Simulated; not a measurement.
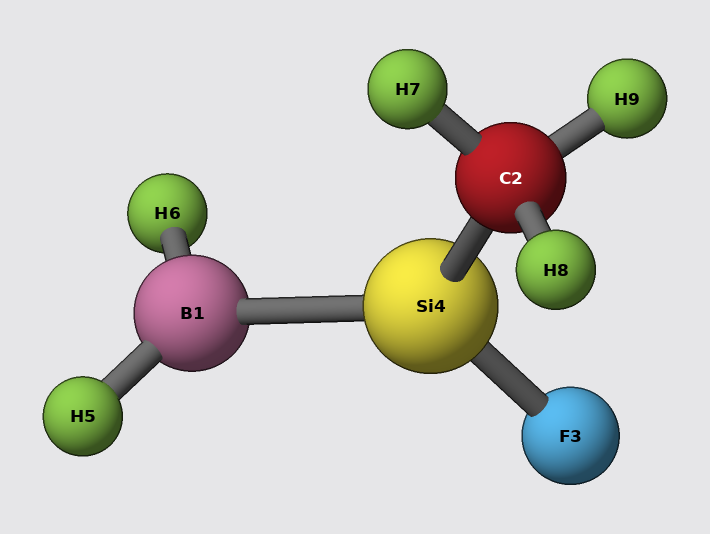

The questions are on Mulliken charges. Charge +1, singlet. The computed structure is the end point of a PBE0-D4/def2-TZVP optimisation. No frequency run is at hand to confirm it as a minimum. Method: RKS PBE0-D4/def2-TZVP.

Which atom carries the highest charge (most positive or least negative)?

Answer. Si4 (0.74 e).

And the lowest?

Answer. C2 (−0.44 e).

Give the Mulliken charges atom by atom.

| atom | value (e) |
| --- | --- |
| B1 | −0.03 |
| C2 | −0.44 |
| F3 | −0.18 |
| Si4 | 0.74 |
| H5 | 0.13 |
| H6 | 0.13 |
| H7 | 0.21 |
| H8 | 0.22 |
| H9 | 0.22 |

Mulliken values depend strongly on the basis set and can even reverse the polarity of a bond.

Time and hardware: the PBE0-D4/def2-TZVP run behind this (9 atoms in its input) took 43 s on 2 threads of Intel Xeon Platinum 8259CL. The host was shared, so the time is rough. The program was a development build.
